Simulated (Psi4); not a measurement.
# Single-point calculation of SiBrCl

- system: SiBrCl
- method: wB97M-V/def2-TZVPP, RKS (Psi4 1.11)

The geometry was optimised with PBE0/def2-TZVP.

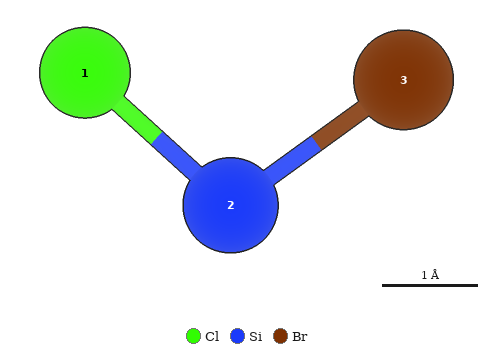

Figure 1. The structure (ball-and-stick view, seen on its broad side; atoms are numbered from 1 in the order of the input). Bond lengths as drawn: Br–Si 2.25 Å and Cl–Si 2.08 Å.

Input (job.inp):
```
memory 3300 mb

molecule geom {
  Cl
  Si 1 2.076363
  Br 2 2.250498 1 101.59894
  symmetry c1
}

set globals {
  reference rks
  scf_type df
  dft_radial_points 99
  dft_spherical_points 590
  dft_vv10_postscf true
}

E, wfn = energy("wb97m-v/def2-TZVPP", return_wfn=True)
print_variables()
```

Run on 2 threads of AMD EPYC (Zen 3), 189 GiB of memory available, shared host.

Launch command:
```bash
psi4 -n 2 job.inp job.out
```

The program's output:
```
Psi4 1.11 release

   => Loading Basis Set <=

    Name: DEF2-TZVPP
    Role: ORBITAL
    Keyword: BASIS

         ---------------------------------------------------------
                                   SCF
                              RKS Reference
                        2 Threads,   3147 MiB Core
         ---------------------------------------------------------

  ==> Geometry <==

    Molecular point group: c1
    Full point group: Cs

    Geometry (in Angstrom), charge = 0, multiplicity = 1:

       Center              X                  Y                   Z               Mass
    ------------   -----------------  -----------------  -----------------  -----------------
         CL          -1.226375465864     1.816264150497     0.000000000000    34.968852682000
         SI          -1.226375465864    -0.260098849503     0.000000000000    27.976926534650
         BR           0.978165045775    -0.712583523884     0.000000000000    78.918337600000

  Running in c1 symmetry.

  Rotational constants: A =      0.42559  B =      0.05856  C =      0.05147 [cm^-1]
  Rotational constants: A =  12758.99710  B =   1755.44963  C =   1543.13679 [MHz]
  Nuclear repulsion =  269.725784128961607

  Charge       = 0
  Multiplicity = 1
  Electrons    = 66
  Nalpha       = 33
  Nbeta        = 33

  ==> Algorithm <==

  SCF Algorithm Type is DF.
  DIIS enabled.
  MOM disabled.
  Fractional occupation disabled.
  Guess Type is SAD.
  Energy threshold   = 1.00e-06
  Density threshold  = 1.00e-06
  Integral threshold = 1.00e-12

  ==> Primary Basis <==

  Basis Set: DEF2-TZVPP
    Blend: DEF2-TZVPP
    Number of shells: 44
    Number of basis functions: 132
    Number of Cartesian functions: 151
    Spherical Harmonics?: true
    Max angular momentum: 3

  ==> DFT Potential <==

   => LibXC <=

    Version 7.1.2

   => Composite Functional: WB97M-V <=

    wB97M-V Hyb-GGA Exchange-Correlation Functional

    Deriv               =              1
    GGA                 =           TRUE
    Meta                =           TRUE

    Exchange Hybrid     =           TRUE
    MP2 Hybrid          =          FALSE

   => Exchange-Correlation Functionals <=

    1.0000   wB97M-V exchange-correlation functional

   => Exact (HF) Exchange <=

    0.8500            HF,LR [omega = 0.3000]
    0.1500               HF

   => LibXC Density Thresholds  <==

    XC_HYB_MGGA_XC_WB97M_V:  1.00E-13

   => VV10 Non-Local Parameters <=

    VV10 B              =     6.0000E+00
    VV10 C              =     1.0000E-02

   => Molecular Quadrature <=

    Radial Scheme          =       TREUTLER
    Pruning Scheme         =           NONE
    Nuclear Scheme         =       TREUTLER

    Blocking Scheme        =         OCTREE
    BS radius alpha        =              1
    Pruning alpha          =              1
    Radial Points          =             99
    Spherical Points       =            590
    Total Points           =         163364
    Total Blocks           =           1322
    Max Points             =            256
    Max Functions          =            124
    Weights Tolerance      =       1.00E-15

   => Loading Basis Set <=

    Name: (DEF2-TZVPP AUX)
    Role: JKFIT
    Keyword: DF_BASIS_SCF

  ==> Integral Setup <==

  DFHelper Memory: AOs need 0.199 GiB; user supplied 1.240 GiB.
  SCF_SUBTYPE=INCORE selected. In-core MEM_DF algorithm will be used.
  Using in-core AOs.

  ==> MemDFJK: Density-Fitted J/K Matrices <==

    J tasked:                   Yes
    K tasked:                   Yes
    wK tasked:                  Yes
    Omega:                3.000E-01
    Memory [MiB]:              1269
    Algorithm:                 Core
    Schwarz Cutoff:           1E-12
    Mask sparsity (%):       5.1194
    Fitting Condition:        1E-10

   => Auxiliary Basis Set <=

  Basis Set: (DEF2-TZVPP AUX)
    Blend: DEF2-UNIVERSAL-JKFIT
    Number of shells: 136
    Number of basis functions: 522
    Number of Cartesian functions: 681
    Spherical Harmonics?: true
    Max angular momentum: 5

  Cached 100.0% of DFT collocation blocks in 1.065 [GiB].

  Minimum eigenvalue in the overlap matrix is 5.5893172620E-03.
  Reciprocal condition number of the overlap matrix is 1.3444925584E-03.
    Using symmetric orthogonalization.

  ==> Pre-Iterations <==

  SCF Guess: Superposition of Atomic Densities via on-the-fly atomic UHF (no occupation information).

   -------------------------
    Irrep   Nso     Nmo
   -------------------------
     A        132     132
   -------------------------
    Total     132     132
   -------------------------

  VV10: post-SCF option active

  ==> Iterations <==

                           Total Energy        Delta E     RMS |[F,P]|

   @DF-RKS iter SAD: -3322.18136227922332   -3.32218e+03   0.00000e+00
   @DF-RKS iter   1: -3323.71974193655205   -1.53838e+00   1.11179e-02 ADIIS/DIIS
   @DF-RKS iter   2: -3323.81337442977338   -9.36325e-02   9.28927e-03 ADIIS/DIIS
   @DF-RKS iter   3: -3324.03196190554445   -2.18587e-01   4.49793e-04 ADIIS/DIIS
   @DF-RKS iter   4: -3324.03327267491659   -1.31077e-03   1.25517e-04 ADIIS/DIIS
   @DF-RKS iter   5: -3324.03341269376415   -1.40019e-04   2.50455e-05 DIIS
   @DF-RKS iter   6: -3324.03342122093090   -8.52717e-06   8.30046e-06 DIIS
   @DF-RKS iter   7: -3324.03342310688458   -1.88595e-06   3.21942e-06 DIIS
   @DF-RKS iter   8: -3324.03342333734736   -2.30463e-07   9.72892e-07 DIIS
  Energy and wave function converged.

  ==> Computing Non-Self-Consistent VV10 Energy Correction <==

  ==> Post-Iterations <==

   Electrons on quadrature grid:
      Ntotal   =   66.0000013998 ; deviation = 1.400e-06

    Orbital Energies [Eh]
    ---------------------

    Doubly Occupied:

       1A   -483.509924     2A   -101.881680     3A    -66.498748
       4A    -62.815824     5A    -56.501583     6A    -56.500719
       7A    -56.500062     8A     -9.655676     9A     -8.899244
      10A     -7.356721    11A     -7.354449    12A     -7.352903
      13A     -6.680845    14A     -6.677586    15A     -6.675370
      16A     -5.523086    17A     -3.838574    18A     -3.835905
      19A     -3.833348    20A     -2.762933    21A     -2.762132
      22A     -2.760425    23A     -2.757776    24A     -2.757590
      25A     -0.965695    26A     -0.903599    27A     -0.615597
      28A     -0.492610    29A     -0.467735    30A     -0.464183
      31A     -0.414435    32A     -0.401310    33A     -0.357263

    Virtual:

      34A     -0.037440    35A      0.056224    36A      0.069009
      37A      0.184249    38A      0.209099    39A      0.216490
      40A      0.223473    41A      0.244169    42A      0.255144
      43A      0.274559    44A      0.281010    45A      0.287854
      46A      0.332571    47A      0.338821    48A      0.376704
      49A      0.392556    50A      0.429176    51A      0.431184
      52A      0.448830    53A      0.500746    54A      0.519719
      55A      0.527036    56A      0.555425    57A      0.574946
      58A      0.632220    59A      0.648933    60A      0.657563
      61A      0.699998    62A      0.957233    63A      0.959889
      64A      0.973860    65A      0.974305    66A      0.985398
      67A      1.023249    68A      1.054659    69A      1.102487
      70A      1.137066    71A      1.154373    72A      1.167538
      73A      1.221644    74A      1.234358    75A      1.248992
      76A      1.313474    77A      1.382185    78A      1.426222
      79A      1.432954    80A      1.478319    81A      1.483473
      82A      1.561380    83A      1.616449    84A      1.617159
      85A      1.662143    86A      1.666325    87A      1.687213
      88A      1.687577    89A      1.704827    90A      1.814481
      91A      1.829163    92A      1.861251    93A      1.908628
      94A      1.915212    95A      1.958640    96A      1.963442
      97A      2.024099    98A      2.160821    99A      2.164189
     100A      2.165635   101A      2.218411   102A      2.271294
     103A      2.294301   104A      2.316505   105A      2.373447
     106A      2.481601   107A      2.541665   108A      2.833816
     109A      4.091530   110A      4.098762   111A      4.127034
     112A      4.140248   113A      4.168750   114A      4.403765
     115A      4.412529   116A      4.439933   117A      4.512842
     118A      4.895060   119A      6.097018   120A      6.219486
     121A      6.330164   122A      7.531853   123A      8.152317
     124A      8.159863   125A      8.241669   126A      8.259859
     127A      8.271127   128A     10.017056   129A     10.877399
     130A     10.902897   131A     11.364818   132A     25.020030

    Final Occupation by Irrep:
              A
    DOCC [    33 ]
    NA   [    33 ]
    NB   [    33 ]

  @DF-RKS Final Energy: -3323.75920907624732

   => Energetics <=

    Nuclear Repulsion Energy =            269.7257841289616067
    One-Electron Energy =               -5157.0414244248222531
    Two-Electron Energy =                1674.1812272832521558
    DFT Exchange-Correlation Energy =    -110.8995263819269610
    Empirical Dispersion Energy =           0.0000000000000000
    VV10 Nonlocal Energy =                  0.2747303182875785
    Total Energy =                      -3323.7592090762473163

Computation Completed

Properties will be evaluated at   0.000000,   0.000000,   0.000000 [a0]

Properties computed using the SCF density matrix

 Multipole Moments:

 ------------------------------------------------------------------------------------
     Multipole            Electronic (a.u.)      Nuclear  (a.u.)        Total (a.u.)
 ------------------------------------------------------------------------------------

 L = 1.  Multiply by 2.5417464519 to convert [e a0] to [Debye]
 Dipole X            :          6.7678133           -7.1466850           -0.3788717
 Dipole Y            :         -4.5553426            4.3363230           -0.2190196
 Dipole Z            :          0.0000000            0.0000000            0.0000000
 Magnitude           :                                                    0.4376223

 ------------------------------------------------------------------------------------

	total time  =         56 seconds =       0.93 minutes

  Variable Map:
  ----------------------------------------------------------------------------
  "CURRENT ENERGY"              =>   -3323.759209076247
  "CURRENT REFERENCE ENERGY"    =>   -3323.759209076247
  "DD SOLVATION ENERGY"         =>       0.000000000000
  "DFT FUNCTIONAL TOTAL ENERGY" =>   -3323.759209076247
  "DFT TOTAL ENERGY"            =>   -3323.759209076247
  "DFT VV10 ENERGY"             =>       0.274730318288
  "DFT XC ENERGY"               =>    -110.899526381927
  "GRID ELECTRONS ALPHA"        =>      33.000000699878
  "GRID ELECTRONS BETA"         =>      33.000000699878
  "GRID ELECTRONS TOTAL"        =>      66.000001399755
  "NUCLEAR REPULSION ENERGY"    =>     269.725784128962
  "ONE-ELECTRON ENERGY"         =>   -5157.041424424822
  "PCM POLARIZATION ENERGY"     =>       0.000000000000
  "PE ENERGY"                   =>       0.000000000000
  "SCF ITERATION ENERGY"        =>   -3324.033423337347
  "SCF ITERATIONS"              =>       8.000000000000
  "SCF TOTAL ENERGY"            =>   -3323.759209076247
  "TWO-ELECTRON ENERGY"         =>    1674.181227283252
  "XC GRID RADIAL POINTS"       =>      99.000000000000
  "XC GRID SPHERICAL POINTS"    =>     590.000000000000
  "XC GRID TOTAL POINTS"        =>  163364.000000000000

  Array Variable Map:
  ----------------------------------------------------------------------------
  "CURRENT DIPOLE"              =>      -0.378871680748 ... 0.000000010513 1 by 3
  "SCF DIPOLE"                  =>      -0.378871680748 ... 0.000000010513 1 by 3
  "SCF TOTAL ENERGIES"          =>   -3322.181362279223 ... -3324.033423337347 1 by 9

    Psi4 run time: 0:00:57.26
```

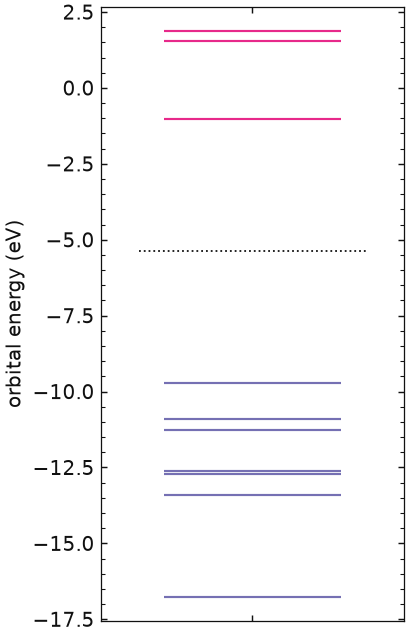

Figure 2. Orbital energies near the frontier; the dotted line parts filled from empty levels, and levels within 0.02 eV of each other stand side by side. Highest filled −9.72 eV, lowest empty −1.02 eV, 8.70 eV apart.

Key numbers:

| quantity | value |
| --- | --- |
| outcome | converged |
| total energy | −3323.759209 hartree |
| basis functions | 132 |
| HOMO | −9.72 eV |
| LUMO | −1.02 eV |
| dipole moment | 1.11 D |
| wall time | 61 s (CPU time 1.9 min) |
| peak memory | 1.6 GiB |
